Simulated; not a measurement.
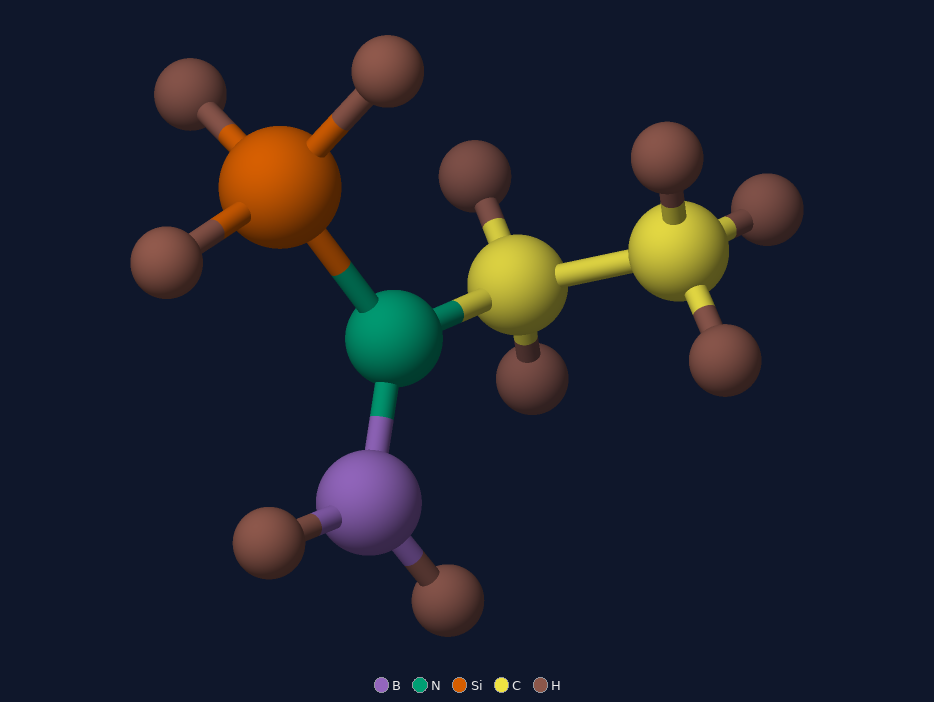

The structure as it stands in the input.

The calculation was set up as follows.

```yaml
crystal:
  periodic: [false, false, false]
  atoms:
    - {symbol: B, position_ang: [0.978524, 1.611722, -0.041399]}
    - {symbol: N, position_ang: [0.565407, 0.284719, 0.089125]}
    - {symbol: Si, position_ang: [0.914503, -0.671648, 1.511912]}
    - {symbol: C, position_ang: [-0.178188, -0.383103, -0.984293]}
    - {symbol: C, position_ang: [-1.680350, -0.268367, -0.809146]}
    - {symbol: H, position_ang: [0.741767, 2.198866, -1.061234]}
    - {symbol: H, position_ang: [1.563305, 2.140079, 0.859841]}
    - {symbol: H, position_ang: [1.755940, -1.836817, 1.124765]}
    - {symbol: H, position_ang: [1.615980, 0.173031, 2.503249]}
    - {symbol: H, position_ang: [-0.343278, -1.210704, 2.096914]}
    - {symbol: H, position_ang: [0.121949, 0.061811, -1.935809]}
    - {symbol: H, position_ang: [0.113845, -1.439433, -1.024308]}
    - {symbol: H, position_ang: [-2.201799, -0.788664, -1.616110]}
    - {symbol: H, position_ang: [-2.004559, -0.702810, 0.139163]}
    - {symbol: H, position_ang: [-1.984845, 0.780417, -0.823171]}
basis:
  gaussian: {orbitals: "6-31G*"}
hamiltonian: {xc: {name: r2SCAN}}
md: {timestep: 1 fs, n_steps: 20, ensemble: nve, temperature: 700, initial_velocities: maxwell_boltzmann, seed: 935}
```

Command:

```sh
dft run in.yaml --threads 4 --pin off --events-out ev --progress --plain --max-ram 10444MiB
```

Result (its end):

```
mean field -12277.11037677 eV, -451.1754846221 hartree, gradient 3.9e-5 eV, S^2 0.000000; 1 other end points of the search recorded, 0 dependent functions left out
the calculation of the forces begins
reference -12277.11038653 eV, -451.1754849806 hartree; 24, 24 occupied and 75, 75 virtual orbitals, 1309 factors
md step    20: t =    20.00 fs  T =   291.3 K  F+E_penalty+E_count = -12277.11037677 eV  E_kin = 0.489479 eV  conserved = -12276.62089770 eV  (29 SCF iters)
Total energy: -12277.11038653 eV, -451.1754849806 hartree
Atom 0 at     1.055896     1.574498    -0.015702 Å, force    -0.301012     0.410960    -1.196629 eV/Å
Atom 1 at     0.540089     0.263203     0.075013 Å, force     0.126473     1.156074     0.754795 eV/Å
Atom 2 at     0.916597    -0.659938     1.545444 Å, force    -1.048009    -1.347249    -0.088719 eV/Å
Atom 3 at    -0.190989    -0.289643    -1.068225 Å, force    -0.617262    -0.160706     0.491013 eV/Å
Atom 4 at    -1.737927    -0.330925    -0.815559 Å, force     3.349303    -1.941349     0.313315 eV/Å
Atom 5 at     1.079682     2.078923    -1.156223 Å, force    -0.110200    -0.201810     0.866807 eV/Å
Atom 6 at     1.406050     2.212523     0.928945 Å, force     0.308468    -0.162641     0.195680 eV/Å
Atom 7 at     1.662156    -1.898223     1.104387 Å, force     0.012609     0.352484     0.109759 eV/Å
Atom 8 at     1.715046     0.163157     2.467140 Å, force     0.052295     0.135450     0.029826 eV/Å
Atom 9 at    -0.306126    -1.293233     2.307827 Å, force     0.771846     0.748685    -0.598442 eV/Å
Atom 10 at    -0.066673     0.335556    -1.912755 Å, force     0.664855     0.978360    -0.963510 eV/Å
Atom 11 at     0.337817    -1.199977    -1.301985 Å, force    -0.567687    -1.125708    -0.268176 eV/Å
Atom 12 at    -2.204776    -1.107321    -1.367302 Å, force    -0.670505    -0.805429    -0.562005 eV/Å
Atom 13 at    -1.774398    -0.494999     0.219319 Å, force    -0.821066    -0.764634     1.762891 eV/Å
Atom 14 at    -2.168159     0.583050    -0.963263 Å, force    -1.150108     2.727514    -0.846607 eV/Å
Dipole moment:    -0.156059    -0.198333    -0.076997 e Å
```

The calculation finished and met its thresholds.

Run time: the run behind this (15 atoms in its input) took 78 s on 4 threads of Arm Neoverse N1. The host was shared, and the program was a development build.
